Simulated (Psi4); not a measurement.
# U-wB97M-V/cc-pVQZ (density fitting) run of CHSe (SMILES [CH]=[Se])

Aim: energy and one-electron properties of CHSe. 

Program for the calculation: Psi4 1.11.

## Step 1: The system as given

CHSe has 3 atoms, charge 0, and is taken as a doublet. As SMILES, `[CH]=[Se]`. The shape comes from GFN2-xTB, which is rough for such elements, and wasn't checked as a minimum.

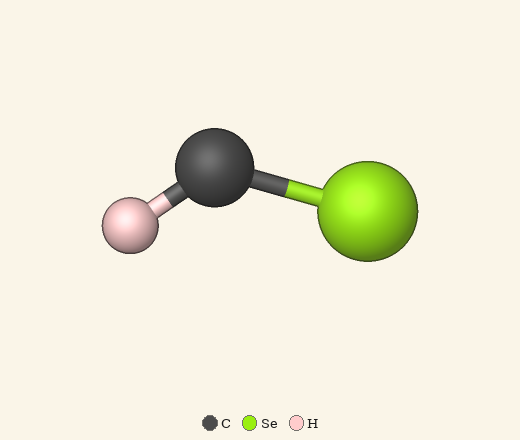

Viewed from a chosen angle; carbon dark grey, selenium green, hydrogen pink.

## Step 2: The charge distribution at U-wB97M-V/cc-pVQZ (density fitting)

input.json

```json
{
 "schema_name": "qcschema_input",
 "schema_version": 1,
 "molecule": {
  "schema_name": "qcschema_molecule",
  "schema_version": 2,
  "symbols": ["C", "Se", "H"],
  "geometry": [-0.68357063, 0.33266739, -0.33253511, 1.98457148, 1.19426912, 1.21709701, -1.30100085, -1.5269365, -0.8845619],
  "molecular_charge": 0,
  "molecular_multiplicity": 2
 },
 "driver": "energy",
 "model": {
  "method": "wb97m-v",
  "basis": "cc-pVQZ"
 },
 "keywords": {
  "reference": "uks",
  "scf_type": "df",
  "scf_properties": ["MAYER_INDICES", "DIPOLE"]
 }
}
```

Command:

```
psi4 --qcschema input.json -n 1 --memory 1600MB
```

stdout:

```text
Psi4 1.11 release

   => Loading Basis Set <=

    Name: CC-PVQZ
    Role: ORBITAL
    Keyword: BASIS

         ---------------------------------------------------------
                                   SCF
                              UKS Reference
                        1 Threads,   1525 MiB Core
         ---------------------------------------------------------

  ==> Geometry <==

    Molecular point group: cs
    Full point group: Cs

    Geometry (in Bohr), charge = 0, multiplicity = 2:

       Center              X                  Y                   Z               Mass
    ------------   -----------------  -----------------  -----------------  -----------------
         C           -2.643760303548    -0.724591428409     0.000000000000    12.000000000000
         SE           0.440483667553     0.141514046898     0.000000000000    79.916521800000
         H           -3.449804149300    -2.593915798302     0.000000000000     1.007825032230

  Running in cs symmetry.

  Rotational constants: A =     27.92759  B =      0.48587  C =      0.47756 [cm^-1]
  Rotational constants: A = 837247.95339  B =  14566.10263  C =  14317.02087 [MHz]
  Nuclear repulsion =   73.776123942298327

  Charge       = 0
  Multiplicity = 2
  Electrons    = 41
  Nalpha       = 21
  Nbeta        = 20

  ==> Algorithm <==

  SCF Algorithm Type is DF.
  DIIS enabled.
  MOM disabled.
  Fractional occupation disabled.
  Guess Type is SAD.
  Energy threshold   = 1.00e-06
  Density threshold  = 1.00e-06
  Integral threshold = 1.00e-12

  ==> Primary Basis <==

  Basis Set: CC-PVQZ
    Blend: CC-PVQZ
    Number of shells: 45
    Number of basis functions: 153
    Number of Cartesian functions: 189
    Spherical Harmonics?: true
    Max angular momentum: 4

  ==> DFT Potential <==

   => LibXC <=

    Version 7.1.2

   => Composite Functional: WB97M-V <=

    wB97M-V Hyb-GGA Exchange-Correlation Functional

[... 40 lines left out ...]
    Weights Tolerance      =       1.00E-15
[... 58 lines left out ...]
   @DF-UKS iter SAD: -2437.17275025206709   -2.43717e+03   0.00000e+00
[... 1 line left out ...]
   @DF-UKS iter   2: -2439.54941715148334   -8.78120e-02   1.67696e-02 DIIS/ADIIS
[... 1 line left out ...]
   @DF-UKS iter   4: -2440.06208176915425   -1.36516e-02   8.41076e-04 DIIS/ADIIS
[... 1 line left out ...]
   @DF-UKS iter   6: -2440.06698112737058   -4.43618e-05   1.89671e-05 DIIS
[... 1 line left out ...]
   @DF-UKS iter   8: -2440.06700978648996   -1.07169e-05   7.05459e-06 DIIS
[... 1 line left out ...]
   @DF-UKS iter  10: -2440.06701774800831   -2.08784e-06   1.78809e-06 DIIS
[... 1 line left out ...]
  Energy and wave function converged.
[... 9 lines left out ...]
   @S^2 Expected:                7.500000000E-01
[... 1 line left out ...]
   @S   Expected:                5.000000000E-01
[... 42 lines left out ...]
    Final Occupation by Irrep:
[... 10 lines left out ...]
    Nuclear Repulsion Energy =             73.7761239422983266
[... 1 line left out ...]
    Two-Electron Energy =                1100.9712734634269964
[... 1 line left out ...]
    Empirical Dispersion Energy =           0.0000000000000000
[... 1 line left out ...]
    Total Energy =                      -2440.0670180224642536
[... 1 line left out ...]
  UHF NO Occupations:
  HONO-2 :   15 Ap 1.9980222
  HONO-1 :    5App 1.9976731
  HONO-0 :   16 Ap 1.0000000
  LUNO+0 :    6App 0.0023269
  LUNO+1 :   17 Ap 0.0019778
  LUNO+2 :   18 Ap 0.0002297
  LUNO+3 :   19 Ap 0.0000658

Computation Completed

Properties will be evaluated at   0.000000,   0.000000,   0.000000 [a0]

Properties computed using the SCF density matrix

 Multipole Moments:

 ------------------------------------------------------------------------------------
     Multipole            Electronic (a.u.)      Nuclear  (a.u.)        Total (a.u.)
 ------------------------------------------------------------------------------------

 L = 1.  Multiply by 2.5417464519 to convert [e a0] to [Debye]
 Dipole X            :          4.4339545           -4.3359213            0.0980332
 Dipole Y            :          1.7608656           -2.1299868           -0.3691212
 Dipole Z            :          0.0000000            0.0000000            0.0000000
 Magnitude           :                                                    0.3819175

 ------------------------------------------------------------------------------------

  Mayer Bond Indices:

  Total Bond Index:
  Irrep: 1 Size: 3 x 3

                 1                   2                   3

    1     0.00000000000000     2.35103833935194     0.95397184274249
    2     2.35103833935194     0.00000000000000     0.04108240162141
    3     0.95397184274249     0.04108240162141     0.00000000000000

  Alpha Contribution:
  Irrep: 1 Size: 3 x 3

                 1                   2                   3

    1     0.00000000000000     0.99569495816495     0.48144161746409
    2     0.99569495816495     0.00000000000000     0.01412544091467
    3     0.48144161746409     0.01412544091467     0.00000000000000

  Beta Contribution:
  Irrep: 1 Size: 3 x 3

                 1                   2                   3

    1     0.00000000000000     1.35534338118698     0.47253022527841
    2     1.35534338118698     0.00000000000000     0.02695696070674
    3     0.47253022527841     0.02695696070674     0.00000000000000

  Atomic Valences:

 #  #
 Irrep: 1
      1:    3.305010182094427
      2:    2.392120740973342
      3:    0.995054244363898

	total time  =         48 seconds =       0.80 minutes

    Psi4 run time: 0:00:48.18
```

The result, in JSON:

```text
{
 "driver": "energy",
 "model": {
  "method": "wb97m-v",
  "basis": "cc-pVQZ"
 },
 "success": true,
 "return_result": -2440.0670180224647,
 "properties": {
  "calcinfo_nbasis": 153,
  "calcinfo_nmo": 153,
  "calcinfo_nalpha": 21,
  "calcinfo_nbeta": 20,
  "calcinfo_natom": 3,
  "nuclear_repulsion_energy": 73.77612394229833,
  "return_energy": -2440.0670180224647,
  "scf_one_electron_energy": -3541.3650462599735,
  "scf_two_electron_energy": 1100.971273463427,
  "scf_vv10_energy": 0.1708981988806661,
  "scf_xc_energy": -73.62026736709723,
  "scf_dipole_moment": [0.09803318459171262, -0.36912121155811417, 0.0],
  "scf_total_energy": -2440.0670180224647,
  "scf_iterations": 11
 }
}
```

Wall time 50 s (1 thread of Intel Xeon Platinum 8375C at 2.90GHz (Ice Lake), shared host); peak memory 1.5 GiB.

## Step 3: What came out

At U-wB97M-V/cc-pVQZ (density fitting):

| quantity | value |
| --- | --- |
| total energy | -2440.06702 Eh |
| dipole moment | 0.97 D |
| HOMO energy (highest over α and β) | -8.07 eV |
| LUMO energy (lowest over α and β) | -0.65 eV |
| ⟨S²⟩ | 0.759 |
